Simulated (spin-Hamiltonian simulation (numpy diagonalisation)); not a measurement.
# Simulated EPR of an aluminium centre

The curve is the simulated first-derivative EPR signal of a spin-1/2 centre with an aluminium nucleus in a powder at 9.3 GHz. The parameters are chosen ones, not those of a real sample.

```
                    parameter                   value
              electron spin S                     1/2
              g along x, y, z  2.0111, 2.0163, 2.0132
  A(²⁷Al) along x, y, z (MHz)           866, 866, 873
                     isotopes                 natural
    microwave frequency (GHz)                     9.3
line width, peak to peak (mT)                    0.92
```

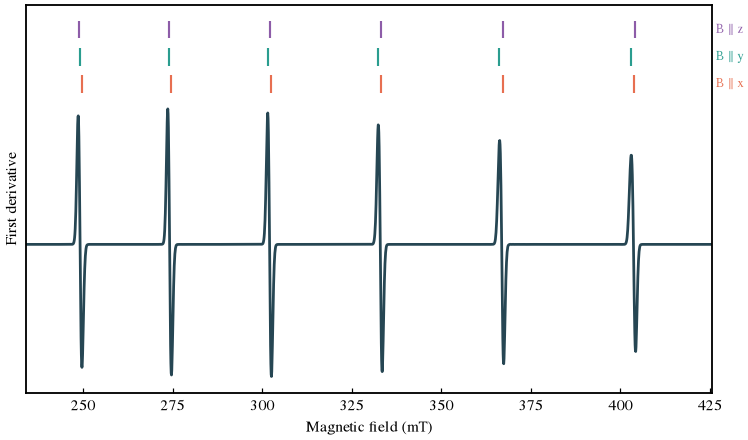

The marks above the curve show where single crystallites absorb with the field along the named axis, the nucleus included. The ²⁷Al nucleus (spin 5/2) splits the signal into six. With the field along z the lines run from 248.8 to 404.1 mT in steps of 31.05 mT on average. With g = 2.013, g μ_B ΔB/h is 875 MHz, near the |A| of 873 MHz that was put in; the two agree exactly only for couplings that are small beside the microwave quantum.
